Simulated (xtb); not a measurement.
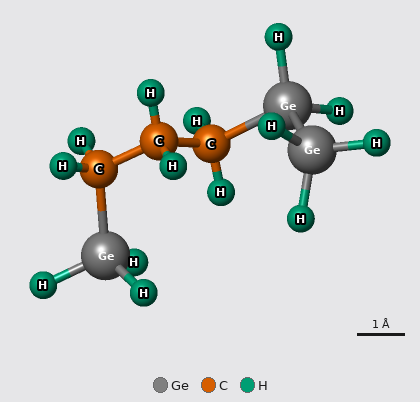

**Figure 1.** The structure as given in the input (ball-and-stick view, seen at a tilt). Sticks mark near contacts.

# Energy and gradient calculation, with input and output: C$_{3}$H$_{14}$Ge$_{3}$

The run: energy and gradient calculation of C$_{3}$H$_{14}$Ge$_{3}$, SMILES [GeH3][CH2]C[CH2][GeH2][GeH3]. Method and program: GFN1-xTB (xtb 6.7.1).

The geometry was optimised with GFN1-xTB.

Output
```
* xtb version 6.7.1
   ID    Z sym.   atoms
    1   32 ge     1, 5, 6
    2    6 c      2-4
    3    1 h      7-20

           -------------------------------------------------
          |                Calculation Setup                |
           -------------------------------------------------

          program call               : xtb coord --gfn 1 --acc 10 --grad
          coordinate file            : coord
          omp threads                :                     1

           -------------------------------------------------
          |                 G F N 1 - x T B                 |
           -------------------------------------------------

      * Hamiltonian:
        H0-scaling (s, p, d)           1.850000    2.250000    2.000000
        zeta-weighting                 0.000000
      * Dispersion:
        s8                             2.400000
        a1                             0.630000
        a2                             5.000000
        s9                             0.000000
      * Repulsion:
        kExp                           1.500000
        rExp                           1.000000
      * Coulomb:
        alpha                          2.000000
        third order                    atomic
        anisotropic                    false
      * Halogen bond correction:
        rad-scale                      1.300000
        damping                        0.440000

          ...................................................
          :                      SETUP                      :
          :.................................................:
          :  # basis functions                  70          :
          :  # atomic orbitals                  67          :
          :  # shells                           43          :
          :  # electrons                        38          :
          :  # halogen bonds                     0          :
          :  max. iterations                   250          :
          :  Hamiltonian                  GFN1-xTB          :
          :  restarted?                      false          :
          :  GBSA solvation                  false          :
          :  PC potential                    false          :
          :  electronic temp.          300.0000000     K    :
          :  accuracy                   10.0000000          :
          :  -> integral cutoff          0.2000000E+02      :
          :  -> integral neglect         0.1000000E-06      :
          :  -> SCF convergence          0.1000000E-04 Eh   :
          :  -> wf. convergence          0.2000000E-03 e    :
          :  Broyden damping             0.4000000          :
          :  net charge                          0          :
          :  unpaired electrons                  0          :
          ...................................................

 iter      E             dE          RMSdq      gap      omega  full diag
   1    -18.7098898 -0.187099E+02  0.652E+00    5.99       0.0  T
   2    -18.9788633 -0.268973E+00  0.368E+00    3.45       1.0  T
   3    -18.9533993  0.254640E-01  0.246E+00    4.93       1.0  T
   4    -19.0482611 -0.948618E-01  0.639E-01    4.20       1.0  T
   5    -19.0425973  0.566389E-02  0.591E-01    4.06       1.0  T
   6    -19.0714482 -0.288510E-01  0.696E-02    4.21       1.0  T
   7    -19.0714653 -0.170878E-04  0.222E-02    4.20       1.0  T
   8    -19.0714680 -0.264668E-05  0.412E-03    4.20       5.4  T
   9    -19.0714682 -0.279791E-06  0.221E-03    4.20      10.1  T
  10    -19.0714682  0.214295E-08  0.955E-04    4.20      23.4  T
  11    -19.0714683 -0.179557E-07  0.179E-04    4.20     125.3  T

   *** convergence criteria satisfied after 11 iterations ***

         #    Occupation            Energy/Eh            Energy/eV
      -------------------------------------------------------------
         1        2.0000           -0.6820395             -18.5592
       ...           ...                  ...                  ...
        13        2.0000           -0.4910062             -13.3610
        14        2.0000           -0.4878903             -13.2762
        15        2.0000           -0.4857186             -13.2171
        16        2.0000           -0.4827315             -13.1358
        17        2.0000           -0.4641509             -12.6302
        18        2.0000           -0.4585162             -12.4769
        19        2.0000           -0.4414978             -12.0138 (HOMO)
        20                         -0.2871763              -7.8145 (LUMO)
        21                         -0.2722049              -7.4071
        22                         -0.2468313              -6.7166
        23                         -0.2377564              -6.4697
        24                         -0.2296786              -6.2499
       ...                                ...                  ...
        67                          0.7824966              21.2928
      -------------------------------------------------------------
                  HL-Gap            0.1543215 Eh            4.1993 eV
             Fermi-level           -0.3643370 Eh           -9.9141 eV

 SCC (total)                   0 d,  0 h,  0 min,  0.069 sec
 SCC setup                      ...        0 min,  0.000 sec (  0.455%)
 Dispersion                     ...        0 min,  0.000 sec (  0.211%)
 classical contributions        ...        0 min,  0.000 sec (  0.094%)
 integral evaluation            ...        0 min,  0.017 sec ( 24.130%)
 iterations                     ...        0 min,  0.019 sec ( 27.395%)
 molecular gradient             ...        0 min,  0.032 sec ( 46.798%)
 printout                       ...        0 min,  0.001 sec (  0.861%)

         :::::::::::::::::::::::::::::::::::::::::::::::::::::
         ::                     SUMMARY                     ::
         :::::::::::::::::::::::::::::::::::::::::::::::::::::
         :: total energy             -18.880784744769 Eh    ::
         :: gradient norm              0.000143352403 Eh/a0 ::
         :: HOMO-LUMO gap              4.199300906725 eV    ::
         ::.................................................::
         :: SCC energy               -19.071468261214 Eh    ::
         :: -> electrostatic           0.049928445554 Eh    ::
         :: repulsion energy           0.199613316018 Eh    ::
         :: dispersion energy         -0.008929799573 Eh    ::
         :: halogen bond corr.         0.000000000000 Eh    ::
         :: add. restraining           0.000000000000 Eh    ::
         :: total charge              -0.000000000000 e     ::
         :::::::::::::::::::::::::::::::::::::::::::::::::::::

           -------------------------------------------------
          |                Property Printout                |
           -------------------------------------------------

    * Orbital Energies and Occupations

         #    Occupation            Energy/Eh            Energy/eV
      -------------------------------------------------------------
         1        2.0000           -0.6820395             -18.5592
       ...           ...                  ...                  ...
         7        2.0000           -0.5739126             -15.6170
         8        2.0000           -0.5473523             -14.8942
         9        2.0000           -0.5351685             -14.5627
        10        2.0000           -0.5181765             -14.1003
        11        2.0000           -0.5006762             -13.6241
        12        2.0000           -0.4927184             -13.4076
        13        2.0000           -0.4910062             -13.3610
        14        2.0000           -0.4878903             -13.2762
        15        2.0000           -0.4857186             -13.2171
        16        2.0000           -0.4827315             -13.1358
        17        2.0000           -0.4641509             -12.6302
        18        2.0000           -0.4585162             -12.4769
        19        2.0000           -0.4414978             -12.0138 (HOMO)
        20                         -0.2871763              -7.8145 (LUMO)
        21                         -0.2722049              -7.4071
        22                         -0.2468313              -6.7166
        23                         -0.2377564              -6.4697
        24                         -0.2296786              -6.2499
        25                         -0.2266937              -6.1687
        26                         -0.2130296              -5.7968
        27                         -0.1913953              -5.2081
        28                         -0.1818634              -4.9488
        29                         -0.1564037              -4.2560
        30                         -0.1400791              -3.8117
       ...                                ...                  ...
        67                          0.7824966              21.2928
      -------------------------------------------------------------
                  HL-Gap            0.1543215 Eh            4.1993 eV
             Fermi-level           -0.3643370 Eh           -9.9141 eV

  Mulliken/CM5 charges         n(s)   n(p)   n(d)
     1ge    0.09551 -0.12631   1.432  2.184  0.289
     2c    -0.11250 -0.20501   1.069  3.043  0.000
     3c    -0.01029 -0.11534   1.038  2.972  0.000
     4c    -0.10815 -0.19983   1.075  3.033  0.000
     5ge    0.07356 -0.07951   1.448  2.151  0.327
     6ge    0.02663 -0.16981   1.454  2.234  0.285
     7h    -0.03797  0.02829   1.038  0.000  0.000
     8h    -0.03936  0.02675   1.039  0.000  0.000
     9h    -0.03835  0.02766   1.038  0.000  0.000
    10h     0.05276  0.10786   0.947  0.000  0.000
    11h     0.05101  0.10667   0.949  0.000  0.000
    12h     0.03439  0.08971   0.966  0.000  0.000
    13h     0.03502  0.09168   0.965  0.000  0.000
    14h     0.04958  0.10728   0.950  0.000  0.000
    15h     0.05115  0.10711   0.949  0.000  0.000
    16h    -0.02494  0.04020   1.025  0.000  0.000
    17h    -0.02885  0.03634   1.029  0.000  0.000
    18h    -0.02465  0.04024   1.025  0.000  0.000
    19h    -0.02028  0.04528   1.020  0.000  0.000
    20h    -0.02426  0.04075   1.024  0.000  0.000

Wiberg/Mayer (AO) data.
largest (>0.10) Wiberg bond orders for each atom

 ---------------------------------------------------------------------------
     #   Z sym  total        # sym  WBO       # sym  WBO       # sym  WBO
 ---------------------------------------------------------------------------
     1  32 ge   3.936 --     2 c    1.004     8 h    0.918     7 h    0.918
                             9 h    0.914
     2   6 c    3.980 --     1 ge   1.004     3 c    1.002    11 h    0.937
                            10 h    0.935
     3   6 c    3.997 --     4 c    1.010     2 c    1.002    12 h    0.961
                            13 h    0.945
     4   6 c    3.984 --     3 c    1.010    15 h    0.946     5 ge   0.936
                            14 h    0.929
     5  32 ge   4.070 --     6 ge   1.031     4 c    0.936    16 h    0.861
                            17 h    0.861
     6  32 ge   3.961 --     5 ge   1.031    19 h    0.882    20 h    0.870
                            18 h    0.868
     7   1 h    0.995 --     1 ge   0.918
     8   1 h    0.996 --     1 ge   0.918
     9   1 h    0.996 --     1 ge   0.914
    10   1 h    1.000 --     2 c    0.935
    11   1 h    0.999 --     2 c    0.937
    12   1 h    1.005 --     3 c    0.961
    13   1 h    1.004 --     3 c    0.945
    14   1 h    1.001 --     4 c    0.929
    15   1 h    0.999 --     4 c    0.946
    16   1 h    0.994 --     5 ge   0.861
    17   1 h    0.996 --     5 ge   0.861
    18   1 h    0.996 --     6 ge   0.868
    19   1 h    0.995 --     6 ge   0.882
    20   1 h    0.996 --     6 ge   0.870
 ---------------------------------------------------------------------------

Topologies differ in total number of bonds
Writing topology from bond orders to xtbtopo.mol

 dipole moment from electron density (au)
     X       Y       Z
   0.6314  -0.3283   0.1630  total (Debye):    1.856

           -------------------------------------------------
          | TOTAL ENERGY              -18.880784744769 Eh   |
          | GRADIENT NORM               0.000143352403 Eh/α |
          | HOMO-LUMO GAP               4.199300906725 eV   |
           -------------------------------------------------

------------------------------------------------------------------------
------------------------------------------------------------------------
 total:
 *  cpu-time:     0 d,  0 h,  0 min,  0.086 sec
 * ratio c/w:     0.969 speedup
 SCF:
 *  cpu-time:     0 d,  0 h,  0 min,  0.066 sec
 * ratio c/w:     0.962 speedup
```

Standard error
```
normal termination of xtb
```

This output came from the following input.

Input (coord)
```
$coord
      0.512418135954     -2.665042959037     -4.841837379255  ge
      2.952470302593     -1.828272231053     -2.178929810738  c
      1.872737486765     -0.236593710803     -0.026890802753  c
     -0.378304272889     -1.498363844216      1.271710092828  c
     -1.660729112844      0.623118292334      4.073966065774  ge
     -2.455434537294      4.727754613111      2.617780908660  ge
      1.835850032813     -3.476755918609     -7.196322746971  h
     -1.220763076508     -4.776849697829     -4.125952431463  h
     -1.102806371809     -0.440400673344     -5.497345577365  h
      4.551103014981     -0.808179171719     -3.031423060080  h
      3.744360035117     -3.587285999638     -1.408318394377  h
      3.366320323886      0.134605191857      1.366271988104  h
      1.283010655053      1.615186713240     -0.780362403164  h
     -1.909624940718     -1.792631996342     -0.106939601393  h
      0.158529124595     -3.380606653388      1.949309189335  h
     -3.943763935788     -0.585248180797      5.262717181732  h
      0.244984094796      0.653637369247      6.187095612853  h
     -3.634623639060      4.681909857328      0.032843440046  h
     -4.141240315811      6.403185795204      4.152578672559  h
     -0.074455209310      6.236833204454      2.280030158406  h
$end
```

Launch command:
```bash
xtb coord --gfn 1 --acc 10 --grad > out.txt 2> xtb.err
```

Results in brief

```json
{"quantity": "outcome", "value": "converged"}
{"quantity": "electrons treated", "value": "38"}
{"quantity": "total energy", "value": "−18.880785 hartree"}
{"quantity": "dispersion energy", "value": "−0.008930 hartree"}
{"quantity": "basis functions", "value": "70"}
{"quantity": "largest force", "value": "0.005 eV/Å"}
{"quantity": "HOMO", "value": "−12.01 eV"}
{"quantity": "LUMO", "value": "−7.81 eV"}
{"quantity": "dipole moment", "value": "1.86 D"}
{"quantity": "hardware", "value": "1 thread of Intel Xeon @ 2.50GHz (Skylake/Cascade Lake), 189 GiB of memory available, shared host"}
{"quantity": "peak memory", "value": "0.07 GiB"}
```

Notes

Settings chosen away from the usual ones: method = gfn1-xtb; task = gradient; x = {"accuracy": 10}; geo = {"prev": "A"}. These settings are looser than, or depart from, a standard set-up, so the numbers are not reference values for this system.
